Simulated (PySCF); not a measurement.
## C2H7ClOSi: excited-state calculation

C2H7ClOSi, computed with TDDFT PBE0/def2-SVPD, vertical, gas phase, core orbitals frozen in the response (PySCF 2.14.0).

The geometry comes from this level: GFN2-xTB.

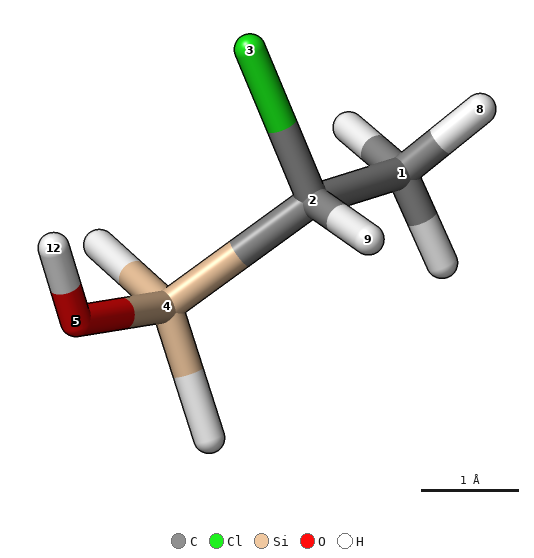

**Figure 1.** The structure (stick view, seen at a tilt; atoms are numbered from 1 in the order of the input).

Input file:
```
{"job": {"kind": "uv", "xc": "PBE0", "basis": "def2-SVPD", "nstates": 6, "ntriplets": 2}, "charge": 0, "multiplicity": 1}
C      1.667025    -0.336221     0.032709
C      0.407451     0.495742     0.142543
Cl     0.352053     1.649629    -1.246203
Si    -1.229546    -0.504977     0.092996
O     -2.491938     0.506356     0.126142
H      1.656041    -0.928180    -0.879374
H      1.720735    -1.013154     0.882824
H      2.558598     0.289315     0.028289
H      0.463301     1.135312     1.025858
H     -1.205557    -1.309850    -1.125853
H     -1.379359    -1.268747     1.322546
H     -2.517606     1.284088    -0.428505
```

The first line tells a small driver script what to run in PySCF; the rest is the geometry in Å.

Launch command:
```bash
OMP_NUM_THREADS=1 python <driver script> task.json out
```

The program's output:
```
coarse grid: 10848 points
cycle   1  E = -904.4019175625  dE =  3.492e-01  |g| = 6.792e-01  |ddm| = 4.232e+00
cycle   2  E = -904.2690168415  dE =  1.329e-01  |g| = 1.071e+00  |ddm| = 1.654e+00
cycle   3  E = -904.4916986044  dE = -2.227e-01  |g| = 8.371e-02  |ddm| = 9.682e-01
cycle   4  E = -904.4931355687  dE = -1.437e-03  |g| = 3.244e-02  |ddm| = 1.397e-01
cycle   5  E = -904.4933950057  dE = -2.594e-04  |g| = 7.248e-03  |ddm| = 5.275e-02
cycle   6  E = -904.4934074207  dE = -1.242e-05  |g| = 2.480e-03  |ddm| = 1.522e-02
cycle   7  E = -904.4934089829  dE = -1.562e-06  |g| = 5.793e-04  |ddm| = 4.160e-03
final grid: 94904 points
cycle   8  E = -904.6008600764  dE = -2.126e-05  |g| = 6.949e-03  |ddm| = 6.223e-02
cycle   9  E = -904.6008493640  dE =  1.071e-05  |g| = 9.945e-03  |ddm| = 1.834e-02
cycle  10  E = -904.6008710069  dE = -2.164e-05  |g| = 9.351e-04  |ddm| = 1.061e-02
cycle  11  E = -904.6008712042  dE = -1.973e-07  |g| = 1.187e-04  |ddm| = 1.223e-03
cycle  12  E = -904.6008712074  dE = -3.138e-09  |g| = 4.174e-05  |ddm| = 2.784e-04
cycle  13  E = -904.6008712078  dE = -4.623e-10  |g| = 9.412e-06  |ddm| = 9.141e-05
```

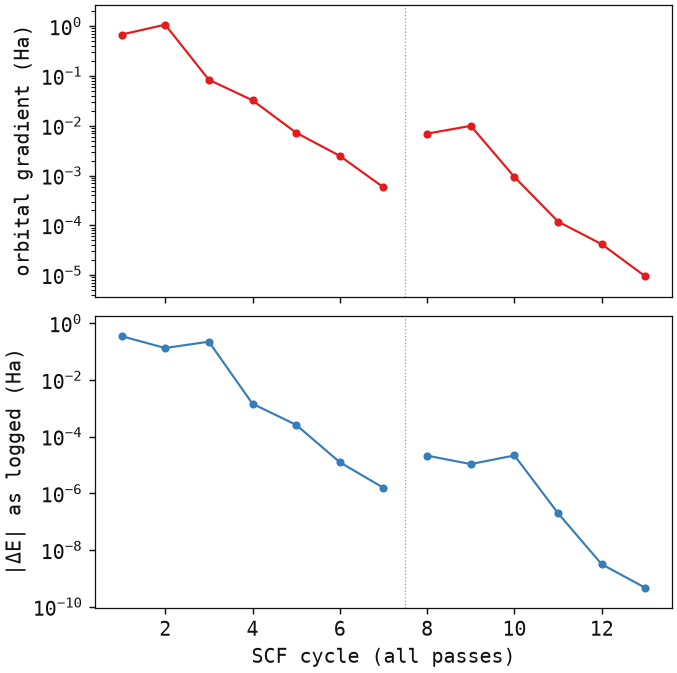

**Figure 2.** Convergence of the self-consistent field: orbital gradient and size of the energy change against the SCF cycle. The dotted line marks the change from a coarse to the final integration grid. The first 7 cycles use a coarse grid, the final grid takes over at cycle 8, and the field converges after 13 cycles in all.

```
converged SCF energy = -904.6008712078

Static polarisability (au): isotropic 68.544, principal 59.015 70.847 75.770

Singlet excitations
state   eV       nm        f      main configurations
  1   6.5934    188.0   0.02039   H->L 0.86
  2   7.1122    174.3   0.00165   H->L+1 0.79, H->L 0.09
  3   7.1784    172.7   0.00446   H-1->L 0.80, H-1->L+1 0.11
  4   7.4537    166.3   0.01113   H->L+2 0.77, H->L+1 0.12
  5   7.6746    161.6   0.00519   H-2->L 0.83
  6   7.8606    157.7   0.01177   H-1->L+1 0.82, H-1->L 0.14

Triplet excitations (Tamm-Dancoff, eV): 5.9124 6.5181
```

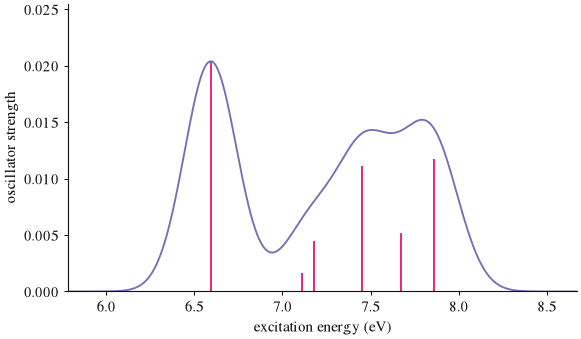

**Figure 3.** Computed excitations as sticks (degenerate states added up, dark ones marked on the axis), with a Gaussian envelope of 0.35 eV full width at half maximum, scaled to the tallest. Of the 6 states the lowest lies at 6.59 eV (f = 0.020); the strongest line is at 6.59 eV, or 188 nm (f = 0.020).

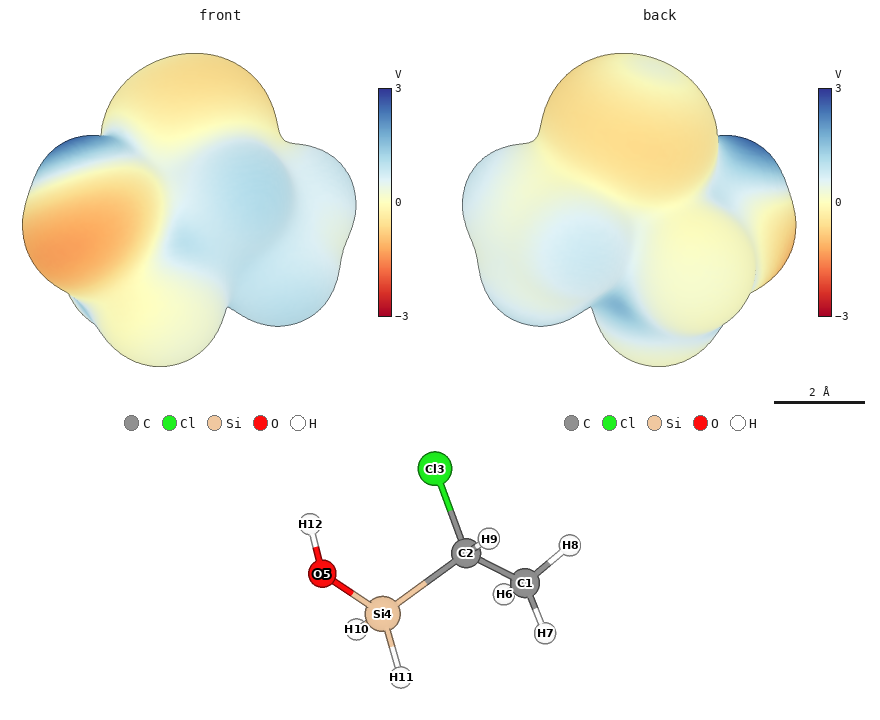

**Figure 4.** The electrostatic potential painted on the density surface at 0.002 e/bohr³, seen at a tilt and from behind; red is negative and blue positive. The bare structure is drawn below in the same view.

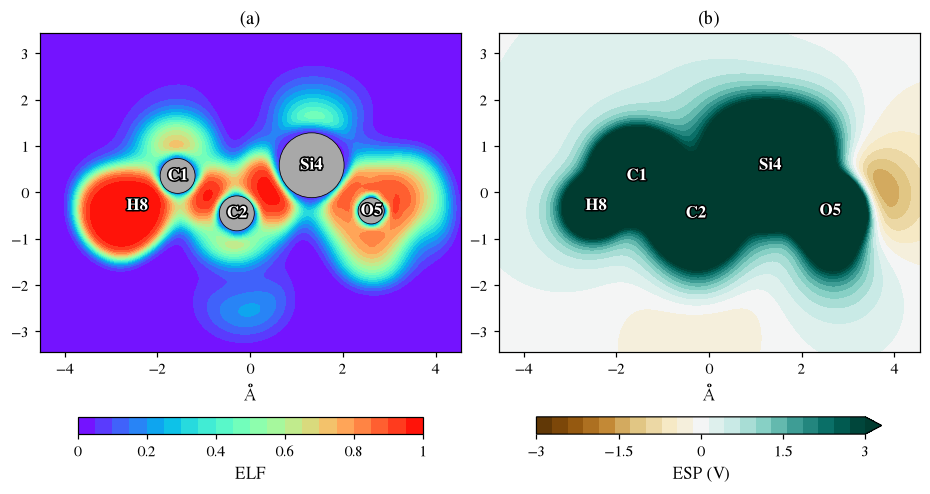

**Figure 5.** (a) electron localisation function; (b) electrostatic potential on the plane of atoms C2, Si4 and O5. Grey discs, where drawn, cover atomic cores. C–C (1.51 Å): the ELF peaks at about 0.95 between the atoms, which marks a covalent bond. Si–O (1.62 Å): the ELF peaks at about 0.90 between the atoms, which marks a polar covalent bond.

Key numbers:

```tsv
quantity	value
outcome	converged
total energy	−904.600871 hartree
HOMO	−8.02 eV
LUMO	−0.03 eV
dipole moment	1.32 D
mean polarisability	68.54 a.u.
lowest singlet excitation	6.59 eV
hardware	1 CPU thread, shared host
wall time	21 s
peak memory	0.71 GiB
```

Hardware used: one thread of Arm Neoverse V1. The machine was shared with other jobs.
